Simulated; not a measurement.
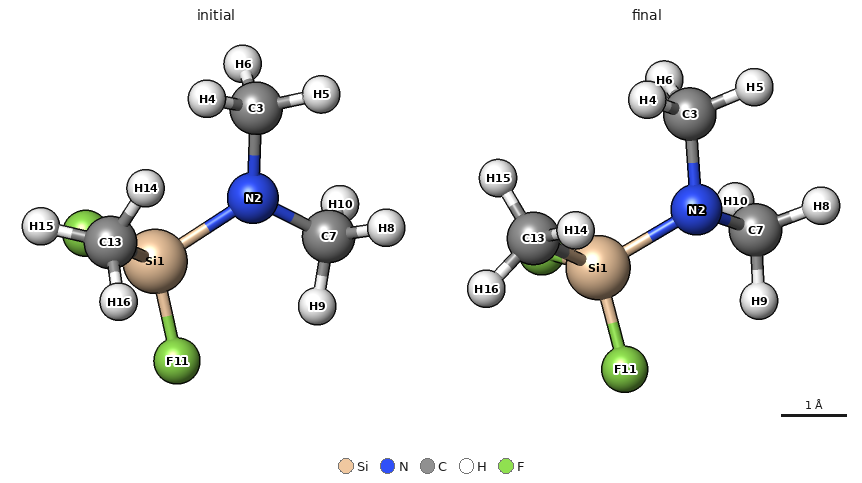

The structure of C3H9F2NSi before (left) and after (right) a relaxation, at one scale.

The picture is a ball-and-stick view, seen at a tilt.

The run prepares the start of a later molecular dynamics calculation, from a guessed geometry.

Method: RKS r2SCAN-D4/STO-3G.

Input
```yaml
crystal:
  periodic: [false, false, false]
  atoms:
    - { symbol: Si, position_ang: [0.0, 0.0, 0.0] }
    - { symbol: "N", position_ang: [0.0, 0.0, 1.82] }
    - { symbol: C, position_ang: [-1.2162, -0.3762, 2.555] }
    - { symbol: H, position_ang: [-1.8642, -0.9999, 1.9045] }
    - { symbol: H, position_ang: [-0.9378, -0.9533, 3.4614] }
    - { symbol: H, position_ang: [-1.7663, 0.5401, 2.8549] }
    - { symbol: C, position_ang: [1.2162, 0.3762, 2.555] }
    - { symbol: H, position_ang: [1.4641, -0.4163, 3.2916] }
    - { symbol: H, position_ang: [2.0585, 0.4943, 1.8418] }
    - { symbol: H, position_ang: [1.0457, 1.3351, 3.0874] }
    - { symbol: F, position_ang: [1.4994, 0.0, -0.5295] }
    - { symbol: F, position_ang: [-0.7489, 1.2974, -0.5295] }
    - { symbol: C, position_ang: [-0.8808, -1.5259, -0.6227] }
    - { symbol: H, position_ang: [-1.3804, -2.0377, 0.2261] }
    - { symbol: H, position_ang: [-1.6409, -1.2332, -1.3768] }
    - { symbol: H, position_ang: [-0.1449, -2.2146, -1.0879] }
basis:
  gaussian: { orbitals: STO-3G }
hamiltonian:
  xc: r2scan
  dispersion: d4
relax:
  f_tol: 0.02
  max_steps: 40
output:
  orbitals: {}
```

Command:
```bash
dft run input.yaml --threads 1 --pin off --max-ram 2048MiB --backend cpu --events-out ev --progress --plain --runs-dir out
```

Summarise the run.

After 26 accepted moves (30 points after the start) the energy has fallen by 9.80 kcal/mol. Largest force component: 3.4 eV/Å at the start, 0.0081 eV/Å at the end. The line search rejected the trial steps at points 12, 17, 18, 23 of the run, counted from 0. The forces were under the threshold at step 10 (counted from 0), but the run went on from there. The atom that moves furthest after the best rigid fit is H16 (1.08 Å). Largest moves by element: H 1.08 Å, F 0.50 Å, N 0.47 Å, Si 0.26 Å, C 0.15 Å. Near-neighbour distances that change, for instance: Si1–N2 1.820 → 1.771 Å, Si1–F11 1.590 → 1.630 Å, N2–C7 1.470 → 1.495 Å, N2–C3 1.470 → 1.493 Å. Bond angles that change, for instance: C3–N2–C7 120.0° → 110.0°, Si1–N2–C7 120.0° → 114.4°, N2–C3–H6 109.5° → 114.0°. Among other motions, groups turn about Si1–C13 by about 50°. Cost: 3.6 min on 1 thread of Arm Neoverse V2, with other jobs on the host, peak memory 0.18 GiB.

Limits of the set-up: STO-3G is a minimal basis, so the numbers are rough.
